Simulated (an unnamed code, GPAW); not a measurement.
## Dielectric function and optical constants of Cd2SO (model structure)

Aim: the dielectric function of Cd2SO (model structure), and the optical constants that follow from it. The structure is a model built here, which may or may not match a known phase. It was built so: 1 of the 2 S atoms of the cell replaced by O in the P6_3mc structure of CdS. The cell is first relaxed with the unnamed code.

Program: GPAW 26.7.0. Level of theory: DFT, PBE, plane-wave PAW (GPAW data sets), scalar-relativistic, RPA, optical limit. Results are calculated unless marked as measured.

### Step 1. The starting structure

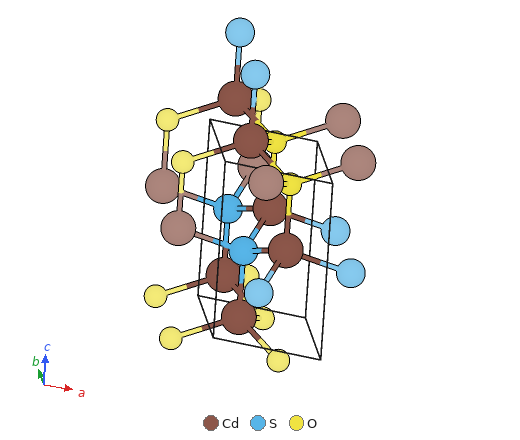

The starting structure, seen from a free direction (cadmium brown, sulfur blue, oxygen yellow). 1×2×1 cells are drawn. Some periodic images of atoms are drawn too.

### Step 2. Relaxation

The structure was built or cut out here, so it is relaxed before any spectrum is computed.

This step: DFT, PBE, plane-wave PAW, default files, scalar-relativistic, relaxation (unnamed code).

File input.yaml:

```yaml
crystal:
  lattice:
    - [3.8575000028, 0.0, 0.0]
    - [-1.9287500014, 3.3406929975, 0.0]
    - [0.0, 0.0, 6.26216325]
  atoms:
    - { symbol: Cd, position: [0.6666666667, 0.3333333333, 0.5] }
    - { symbol: Cd, position: [0.3333333333, 0.6666666667, 0.0] }
    - { symbol: S, position: [0.3333333333, 0.6666666667, 0.375] }
    - { symbol: O, position: [0.6666666667, 0.3333333333, 0.875] }
kpoints:
  mp_grid: { grid: [7, 7, 4] }
scf:
  occupations: { method: fermi_dirac, width: 0.05 }
hamiltonian:
  xc: pbe
output:
  forces: true
  stress: true
relax:
  f_tol: 0.02
  max_steps: 50
  cell: {}
```

On the command line:

```bash
> dft run input.yaml --threads 1 --pin off --max-ram 4096MiB --backend cpu --events-out ev --progress --plain --runs-dir out
```

Numbers of over 12 decimals in the logs are rounded to 6 here.

The program printed:

```text
Engine: dft, x86_64-unknown-linux-gnu
Pseudopotentials: kind: paw
Pseudopotential: Cd, paw, valence charge 20, recommended cutoff 420 eV (normal), Cd.paw
Pseudopotential: S, paw, valence charge 6, recommended cutoff 420 eV (normal), S.paw
Pseudopotential: O, paw, valence charge 6, recommended cutoff 420 eV (normal), O.paw
Functional definition: PBE
  parameter kappa = 0.804
  parameter beta = 0.066725
  exchange = pbe_x(kappa = kappa, mu = beta*pi^2/3)
  correlation = pbe_c(beta = beta)
Crystal: 4 atoms, lattice volume = 80.699 Å³
Basis set: ecut = 420 eV, 1557 PW (Γ), exchange–correlation on 54×54×90 points (8 copies of the dense FFT grid, shifted against one another)
Bands: 32, of which v1, the nominal top of the filled ones, is band 26 counted from 1 (25 counted from 0)
Symmetry: 6 space group operations
Space group: P3m1 (ITA 156), of the structure as read, at distance tolerance 4.3e-5 Å
k-points: 28 of 196 (time reversal used)
Non-local potential: Cd, projectors of the file, l = 0: 3, l = 1: 2, l = 2: 2, l = 3: 1
Non-local potential: S, projectors of the file, l = 0: 2, l = 1: 2, l = 2: 2
Non-local potential: O, projectors of the file, l = 0: 2, l = 1: 2, l = 2: 1
PAW form: soft (Blöchl's): semilocal exchange-correlation on the pseudo side does not see the compensation charge
PAW one-centre angular grid: Cd, 590 points (default); XC on 64 Gauss nodes
PAW one-centre angular grid: S, 110 points (default); XC on 64 Gauss nodes
PAW one-centre angular grid: O, 110 points (default); XC on 64 Gauss nodes
Initial density: superposition of atomic densities (neutral atoms: chi_scale 0, normalization atom), corrected by the library's trained network
Initial wavefunctions: pseudopotential atomic-orbital guess
Functional: x = pbe(κ = 0.804, μ = 0.219515), c = pbe(β = 0.066725)
SCF iter   1: F=—  HF=-17978.408561 eV  |F-HF|=—  |Δ(HF+E_count)|=         —  Δρ=1.57e-3  dr2=1.57e-3  ethr=1.77e-3  ⟨swp⟩=6.3  Hψ=3686  notcnv=0  defer=2
preconditioner: auto → Resta (q_TF=auto, 2.536 Å⁻¹)  ε∞=5.0  [insulator: Δε(μ)=0.379 eV  Ē_g=12.335 eV  σ=0.050 eV  W_gap=0.95  n_scr=22 (ndim 8)  ℏωp=24.8 eV  f_vac=0.123  D(μ)=0.02/eV (n_scr^D=0)  ε∞_Penn≈5.0]
SCF iter   2: F=—  HF=-17978.409800 eV  |F-HF|=—  |Δ(HF+E_count)|=   1.24e-3  Δρ=8.91e-4  dr2=8.40e-4  ethr=3.03e-6  ⟨swp⟩=2.0  Hψ=1622  notcnv=0  defer=6
SCF iter   3: F=—  HF=-17978.409815 eV  |F-HF|=—  |Δ(HF+E_count)|=   1.52e-5  Δρ=5.06e-4  dr2=2.80e-4  ethr=1.62e-6  ⟨swp⟩=2.1  Hψ=1335  notcnv=0  defer=6
SCF iter   4: F=—  HF=-17978.409805 eV  |F-HF|=—  |Δ(HF+E_count)|=   9.78e-6  Δρ=1.95e-4  dr2=3.74e-5  ethr=5.38e-7  ⟨swp⟩=2.0  Hψ=1359  notcnv=0  defer=6
SCF iter   5: F=—  HF=-17978.409814 eV  |F-HF|=—  |Δ(HF+E_count)|=   8.95e-6  Δρ=8.92e-5  dr2=9.59e-6  ethr=7.18e-8  ⟨swp⟩=2.0  Hψ=1300  notcnv=0  defer=6
SCF iter   6: F=—  HF=-17978.409816 eV  |F-HF|=—  |Δ(HF+E_count)|=   1.75e-6  Δρ=3.77e-5  dr2=1.86e-6  ethr=1.84e-8  ⟨swp⟩=2.0  Hψ=1234  notcnv=0  defer=6
SCF iter   7: F=—  HF=-17978.409816 eV  |F-HF|=—  |Δ(HF+E_count)|=   4.73e-7  Δρ=9.86e-6  dr2=1.34e-7  ethr=3.57e-9  ⟨swp⟩=2.1  Hψ=1309  notcnv=0  defer=6
SCF iter   8: F=-17978.409816 eV  HF=-17978.409816 eV  |F-HF|=1.38e-8  |Δ(HF+E_count)|=   1.57e-7  Δρ=3.46e-6  dr2=1.18e-8  ethr=1.92e-10  ⟨swp⟩=4.0  Hψ=2917  notcnv=0
SCF 1 converged in 8 iterations: F = -17978.409816 eV  dr2 = 1.18e-8
  greatest PAW one-centre occupation: 1.000 electrons in one spin orbital (limit 2), on the Cd atom at site 0 (counted from 0), in its partial waves of l = 0
relax step   1: F+E_penalty+E_count = -17978.40981648 eV  Δ(F+E_penalty+E_count) = +0.000e0 eV  max|allowed force component| = 2.242e0 eV/Å  Δτ_max = 0.0000 Å  P = +5.981 GPa  Ω = 80.699 Å³  (8 SCF iters, dr2 threshold 1.00e-7 eV, accepted)
Crystal: 4 atoms, lattice volume = 82.767 Å³
Basis set: ecut = 420 eV, 1641 PW (Γ), exchange–correlation on 54×54×90 points (8 copies of the dense FFT grid, shifted against one another)
Initial density: handed on by an earlier stage of this run
Initial wavefunctions: those handed on with the density
iter 1 solved again at ethr=5.11e-4 eV; its pass at ethr=3.10e-3 eV (dr2=2.66e-1 eV) is discarded
SCF iter   1: F=—  HF=-17978.948299 eV  |F-HF|=—  |Δ(HF+E_count)|=         —  Δρ=1.85e-2  dr2=2.74e-1  ethr=5.11e-4  ⟨swp⟩=1.0  Hψ=4572  notcnv=0
preconditioner: auto → Resta (q_TF=auto, 2.525 Å⁻¹)  ε∞=5.0  [insulator: Δε(μ)=0.921 eV  Ē_g=12.255 eV  σ=0.050 eV  W_gap=0.77  n_scr=22 (ndim 8)  ℏωp=24.5 eV  f_vac=0.138  D(μ)=0.18/eV (n_scr^D=0)  ε∞_Penn≈5.0]
SCF iter   2: F=—  HF=-17978.881456 eV  |F-HF|=—  |Δ(HF+E_count)|=   6.68e-2  Δρ=8.95e-3  dr2=4.47e-2  ethr=5.11e-4  ⟨swp⟩=2.3  Hψ=1381  notcnv=0
SCF iter   3: F=—  HF=-17978.873663 eV  |F-HF|=—  |Δ(HF+E_count)|=   7.79e-3  Δρ=3.15e-3  dr2=9.44e-3  ethr=8.59e-5  ⟨swp⟩=2.1  Hψ=1674  notcnv=0  defer=49
SCF iter   4: F=—  HF=-17978.872717 eV  |F-HF|=—  |Δ(HF+E_count)|=   9.45e-4  Δρ=1.72e-3  dr2=2.61e-3  ethr=1.82e-5  ⟨swp⟩=2.0  Hψ=1432  notcnv=0  defer=49
SCF iter   5: F=—  HF=-17978.872531 eV  |F-HF|=—  |Δ(HF+E_count)|=   1.87e-4  Δρ=7.67e-4  dr2=6.12e-4  ethr=5.02e-6  ⟨swp⟩=2.1  Hψ=1348  notcnv=0  defer=49
SCF iter   6: F=—  HF=-17978.872493 eV  |F-HF|=—  |Δ(HF+E_count)|=   3.78e-5  Δρ=1.91e-4  dr2=6.81e-5  ethr=1.18e-6  ⟨swp⟩=2.0  Hψ=1454  notcnv=0  defer=49
SCF iter   7: F=—  HF=-17978.872482 eV  |F-HF|=—  |Δ(HF+E_count)|=   1.05e-5  Δρ=5.42e-5  dr2=4.36e-6  ethr=1.31e-7  ⟨swp⟩=2.6  Hψ=1320  notcnv=0  defer=49
SCF iter   8: F=-17978.872488 eV  HF=-17978.872487 eV  |F-HF|=5.19e-7  |Δ(HF+E_count)|=   4.98e-6  Δρ=1.99e-5  dr2=3.72e-7  ethr=7.69e-10  ⟨swp⟩=3.0  Hψ=3546  notcnv=0
SCF 2 converged in 8 iterations: F = -17978.872488 eV  dr2 = 3.72e-7
relax step   2: F+E_penalty+E_count = -17978.87248791 eV  Δ(F+E_penalty+E_count) = -4.627e-1 eV  max|allowed force component| = 3.377e-1 eV/Å  Δτ_max = 0.1979 Å  P = +1.810 GPa  Ω = 82.767 Å³  energy of the carried Pulay correction = -2.491e-3 eV  (8 SCF iters, dr2 threshold 4.00e-7 eV, accepted)
Crystal: 4 atoms, lattice volume = 84.483 Å³
Basis set: ecut = 420 eV, 1689 PW (Γ), exchange–correlation on 54×54×90 points (8 copies of the dense FFT grid, shifted against one another)
iter 1 solved again at ethr=1.15e-5 eV; its pass at ethr=3.10e-3 eV (dr2=5.98e-3 eV) is discarded
SCF iter   1: F=—  HF=-17978.908512 eV  |F-HF|=—  |Δ(HF+E_count)|=         —  Δρ=3.56e-3  dr2=6.07e-3  ethr=1.15e-5  ⟨swp⟩=1.9  Hψ=4416  notcnv=0
preconditioner: auto → Resta (q_TF=auto, 2.516 Å⁻¹)  ε∞=5.0  [insulator: Δε(μ)=0.714 eV  Ē_g=12.092 eV  σ=0.050 eV  W_gap=0.79  n_scr=22 (ndim 8)  ℏωp=24.2 eV  f_vac=0.140  D(μ)=0.18/eV (n_scr^D=0)  ε∞_Penn≈5.0]
SCF iter   2: F=—  HF=-17978.907289 eV  |F-HF|=—  |Δ(HF+E_count)|=   1.22e-3  Δρ=1.80e-3  dr2=1.49e-3  ethr=1.15e-5  ⟨swp⟩=2.0  Hψ=1337  notcnv=0
SCF iter   3: F=—  HF=-17978.907068 eV  |F-HF|=—  |Δ(HF+E_count)|=   2.21e-4  Δρ=3.31e-4  dr2=1.69e-4  ethr=2.87e-6  ⟨swp⟩=2.0  Hψ=1298  notcnv=0
SCF iter   4: F=—  HF=-17978.906983 eV  |F-HF|=—  |Δ(HF+E_count)|=   8.50e-5  Δρ=2.84e-4  dr2=6.41e-5  ethr=3.24e-7  ⟨swp⟩=2.1  Hψ=1359  notcnv=0
SCF iter   5: F=—  HF=-17978.906980 eV  |F-HF|=—  |Δ(HF+E_count)|=   3.74e-6  Δρ=1.55e-4  dr2=2.15e-5  ethr=1.23e-7  ⟨swp⟩=2.0  Hψ=1395  notcnv=0
SCF iter   6: F=—  HF=-17978.906979 eV  |F-HF|=—  |Δ(HF+E_count)|=   9.91e-7  Δρ=3.95e-5  dr2=1.34e-6  ethr=4.13e-8  ⟨swp⟩=2.0  Hψ=1382  notcnv=0
SCF iter   7: F=-17978.906980 eV  HF=-17978.906980 eV  |F-HF|=2.38e-7  |Δ(HF+E_count)|=   1.22e-6  Δρ=1.10e-5  dr2=1.37e-7  ethr=7.69e-10  ⟨swp⟩=4.0  Hψ=2931  notcnv=0
SCF 3 converged in 7 iterations: F = -17978.906980 eV  dr2 = 1.37e-7
relax step   3: F+E_penalty+E_count = -17978.90698000 eV  Δ(F+E_penalty+E_count) = -3.449e-2 eV  max|allowed force component| = 2.996e-2 eV/Å  Δτ_max = 0.0448 Å  P = +0.148 GPa  Ω = 84.483 Å³  energy of the carried Pulay correction = -4.509e-3 eV  (7 SCF iters, dr2 threshold 4.00e-7 eV, accepted)
[...]
relax step   4: F+E_penalty+E_count = -17978.91037741 eV  Δ(F+E_penalty+E_count) = -3.397e-3 eV  max|allowed force component| = 3.868e-2 eV/Å  Δτ_max = 0.0182 Å  P = +0.262 GPa  Ω = 84.234 Å³  energy of the carried Pulay correction = -4.219e-3 eV  (7 SCF iters, dr2 threshold 4.00e-7 eV, accepted)
[...]
relax step   5: F+E_penalty+E_count = -17978.91053414 eV  Δ(F+E_penalty+E_count) = -1.567e-4 eV  max|allowed force component| = 4.372e-3 eV/Å  Δτ_max = 0.0036 Å  P = +0.026 GPa  Ω = 84.545 Å³  energy of the carried Pulay correction = -4.582e-3 eV  (5 SCF iters, dr2 threshold 3.14e-7 eV, accepted)
[...]
relax step   6: F+E_penalty+E_count = -17978.91050319 eV  Δ(F+E_penalty+E_count) = +3.095e-5 eV  max|allowed force component| = 9.410e-4 eV/Å  Δτ_max = 0.0007 Å  P = +0.001 GPa  Ω = 84.586 Å³  energy of the carried Pulay correction = -4.629e-3 eV  (5 SCF iters, dr2 threshold 6.85e-9 eV, accepted)
[...]
relax step   7: F+E_penalty+E_count = -17978.91605448 eV  Δ(F+E_penalty+E_count) = -5.551e-3 eV  max|allowed force component| = 9.528e-4 eV/Å  Δτ_max = 0.0000 Å  P = +0.080 GPa  Ω = 84.586 Å³  stress off target by 1.00e-1 GPa  SCF on the basis re-selected at this cell (its energy is not comparable with the rows above)  (7 SCF iters)
[...]
relax step   8: F+E_penalty+E_count = -17978.91596997 eV  Δ(F+E_penalty+E_count) = +8.452e-5 eV  max|allowed force component| = 1.838e-3 eV/Å  Δτ_max = 0.0008 Å  P = +0.004 GPa  Ω = 84.681 Å³  energy of the carried Pulay correction = -1.114e-4 eV  (5 SCF iters, dr2 threshold 2.50e-8 eV, accepted)
iter 1 solved again at ethr=2.01e-7 eV; its pass at ethr=3.10e-3 eV (dr2=1.04e-4 eV) is discarded
SCF iter   1: F=—  HF=-17978.916194 eV  |F-HF|=—  |Δ(HF+E_count)|=         —  Δρ=7.85e-6  dr2=1.63e-8  ethr=2.01e-7  ⟨swp⟩=3.0  Hψ=5832  notcnv=0
eigensolver tolerance schedule: the retry pair's looser diagonalisation over-reported the residual by 6390.42 of it (diagonalisation noise at 0.71 of the residual, at the tolerance the schedule requests for it); recorded, not acted on — ethr = c·dr2/N_el stays at c = 1.0e-1
preconditioner: auto → Resta (q_TF=auto, 2.515 Å⁻¹)  ε∞=5.0  [insulator: Δε(μ)=0.625 eV  Ē_g=12.081 eV  σ=0.050 eV  W_gap=0.80  n_scr=22 (ndim 8)  ℏωp=24.2 eV  f_vac=0.134  D(μ)=0.18/eV (n_scr^D=0)  ε∞_Penn≈5.0]
SCF iter   2: F=—  HF=-17978.916080 eV  |F-HF|=—  |Δ(HF+E_count)|=   1.15e-4  Δρ=4.51e-6  dr2=1.24e-8  ethr=3.14e-11  ⟨swp⟩=3.0  Hψ=2028  notcnv=0
SCF iter   3: F=—  HF=-17978.916080 eV  |F-HF|=—  |Δ(HF+E_count)|=   2.26e-9  Δρ=2.54e-6  dr2=2.55e-9  ethr=2.38e-11  ⟨swp⟩=2.0  Hψ=1072  notcnv=0
SCF iter   4: F=—  HF=-17978.916080 eV  |F-HF|=—  |Δ(HF+E_count)|=   3.55e-9  Δρ=6.69e-7  dr2=6.03e-10  ethr=4.91e-12  ⟨swp⟩=2.0  Hψ=1379  notcnv=0
SCF iter   5: F=—  HF=-17978.916080 eV  |F-HF|=—  |Δ(HF+E_count)|=  6.66e-10  Δρ=4.66e-7  dr2=1.66e-10  ethr=1.16e-12  ⟨swp⟩=2.0  Hψ=1382  notcnv=0
SCF iter   6: F=-17978.916080 eV  HF=-17978.916080 eV  |F-HF|=1.09e-11  |Δ(HF+E_count)|=  2.04e-10  Δρ=1.39e-7  dr2=1.00e-11  ethr=1.00e-12  ⟨swp⟩=3.0  Hψ=3204  notcnv=0
SCF 9 converged in 6 iterations: F = -17978.916080 eV  dr2 = 1.00e-11
relax step   9: F+E_penalty+E_count = -17978.91607978 eV  Δ(F+E_penalty+E_count) = -1.098e-4 eV  max|allowed force component| = 1.831e-3 eV/Å  Δτ_max = 0.0000 Å  P = +0.005 GPa  Ω = 84.681 Å³  stress off target by 8.04e-3 GPa  SCF on the basis re-selected at this cell (its energy is not comparable with the rows above)  (6 SCF iters)
basis re-selected at this cell: Δ(F+E_penalty+E_count) = -1.098e-4 eV, ΔP = +0.001 GPa vs the last step (what re-selecting the basis moved, of the pressure what is left beyond the Pulay correction that the steps carried, after the strain that the cell walked since its last selection, with what the two solves' SCF thresholds leave and, on support functions, any second-order correction that the steps lacked; it is no m [...]
SCF converged after 6 iterations
Free energy (F): -17978.916080 eV
Harris-Foulkes:  -17978.916080 eV  (|F-HF|=1.09e-11)
Internal energy: -17978.914381 eV  (E = F + TS)
E sigma→0 (E₀):  -17978.915230 eV
Entropy (-TS):   -0.001699 eV (-0.425 meV/atom)
Fermi energy:    7.675672 eV
--- Per-component energies (eV) ---
  E_band       = -985.628901
  E_kinetic    = 1288.623018
  E_local      = -7994.058229  (includes V_loc(G=0)·N_el)
  E_nonlocal   = 145.340943
  E_hartree    = 3660.064456
  E_xc         = -522.970147
  E_vxc        = -622.895326  (∫ρ·V_xc dr)
  E_paw        = -8925.989737  (= ΣΔE_a)
  E_vpaw       = -1122.770726  (= ΣTr[D̂ρ^β])
  E_aug_tail   = 0.002384  (compensation charges beyond the density's cutoff)
  E_ewald      = -5629.927068
  E_smearing   = -0.001699  (= −TS)
  E_closure    = -0.000000  (closes the sum)
  Σ components = -17978.916080   (vs F -17978.916080, Δ=0.00e0)
--- Forces (eV/Å), atoms counted from 1 ---
  atom   1  Cd     0.00000000    -0.00000000     0.00001941
  atom   2  Cd     0.00000000     0.00000000    -0.00183111
  atom   3  S      0.00000000    -0.00000000     0.00053211
  atom   4  O      0.00000000    -0.00000000     0.00127891
  max |Σ_I F_I| component: 6.82e-7 eV/Å
--- Stress (GPa, compression-positive) ---
        0.002796       0.000000       0.000000
        0.000000       0.002796      -0.000000
        0.000000      -0.000000       0.008036
  P = ⅓ Tr σ = 0.0045 GPa (0.045 kbar)
--- Relaxed structure (7 steps of the walk, 7 accepted, 2 SCFs on fresh bases) ---
  F+E_penalty+E_count = -17978.91607978 eV   max|allowed force component| = 1.831e-3 eV/Å   (the final SCF, on the basis selected at the relaxed cell)
  cell:  # Å, volume = 84.6815 Å³
    - [3.905139, 0, 2.2762343811126742e-17]
    - [-1.952570, 3.381950, -1.1381171905563383e-17]
    - [3.6951785559283425e-17, 0, 6.411871]
  atoms:
    - { symbol: Cd, position: [0.666667, 0.333333, 0.534577] }
    - { symbol: Cd, position: [0.333333, 0.666667, -0.031137] }
    - { symbol: S, position: [0.333333, 0.666667, 0.367669] }
    - { symbol: O, position: [0.666667, 0.333333, 0.878891] }
```

Wall time 32 s (1 thread of Intel Xeon Platinum 8488C (Sapphire Rapids), shared host); peak memory 0.42 GiB.

The steps of the relaxation:

```tsv
step	energy less that of the first step (eV)	largest force component (eV/Å)	pressure (GPa)	volume (Å³)
1	0.0000	2.2421	5.98	80.70
2	-0.4627	0.3377	1.81	82.77
3	-0.4972	0.0300	0.15	84.48
4	-0.5006	0.0387	0.26	84.23
5	-0.5007	0.0044	0.03	84.55
6	-0.5007	0.0009	0.00	84.59
7*	-0.5062	0.0010	0.08	84.59
8	-0.5062	0.0018	0.00	84.68
9*	-0.5063	0.0018	0.00	84.68
```

Relaxation steps marked * repeat the geometry before them on a plane-wave basis chosen anew for their cell, so energy and pressure can jump there.

Forces are held to the 6 operations that the run works with; a distortion that breaks them can't arise in this run.

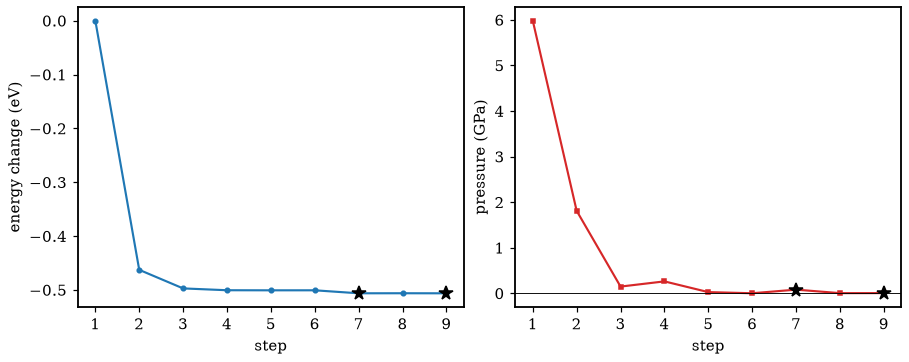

Energy and pressure along the relaxation. Stars mark steps on a basis chosen anew.

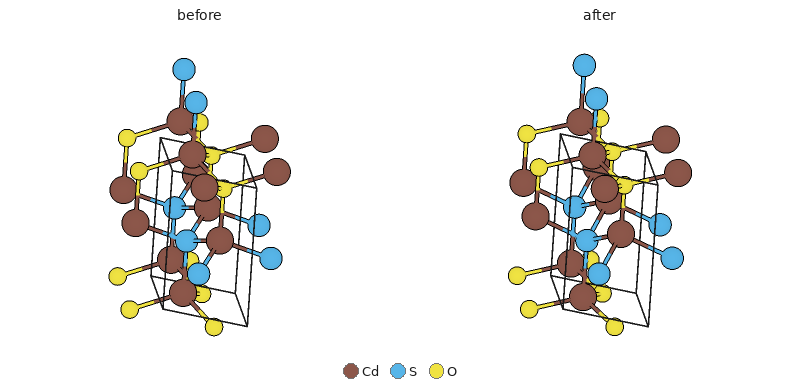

The structure before and after the relaxation, drawn at the same scale.

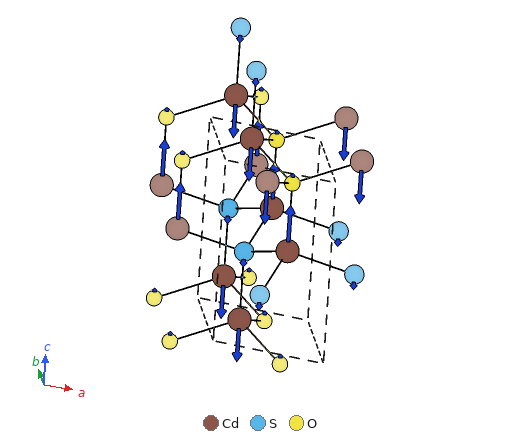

Displacements in the relaxation, exaggerated, measured against the changing cell; the longest in the cell stands for 0.22 Å. 1×2×1 cells are drawn. Some periodic images of atoms are drawn too.

```tsv
conventional cell, symmetrised	before	after	change
a (Å)	3.858	3.905	+1.2 %
b (Å)	3.858	3.905	+1.2 %
c (Å)	6.262	6.412	+2.4 %
volume (Å³/atom)	20.17	21.17	+4.9 %
```

The atoms that moved most (Å, as changes of fractional coordinates times the final cell):

```tsv
atom	dx	dy	dz	length
Cd1	0.000	0.000	0.222	0.222
Cd2	0.000	0.000	-0.200	0.200
S3	0.000	0.000	-0.047	0.047
O4	0.000	0.000	0.025	0.025
```

The relaxed structure:

```
Cd S O
1.0
     3.90514    0.00000    0.00000
    -1.95257    3.38195    0.00000
     0.00000    0.00000    6.41187
Cd S O
2 1 1
Direct
  0.66667 0.33333 0.53458
  0.33333 0.66667 0.96886
  0.33333 0.66667 0.36767
  0.66667 0.33333 0.87889
```

The relaxation ends with a largest force component of 0.0018 eV/Å and a pressure of 0.00 GPa.

[end of part 1 of 3]

[Machine, clock and banner lines and Python warnings are left out of the logs.]

[Logs are printed without paths, hosts, clocks, repeated set-up lines and the standing remarks that a program may print on its own settings, such as how far it seeks lower states.]

[Hosts, paths, dates, database ids (printed as entryN), source tags and the programs' standing remarks are cut or masked in the printed files.]
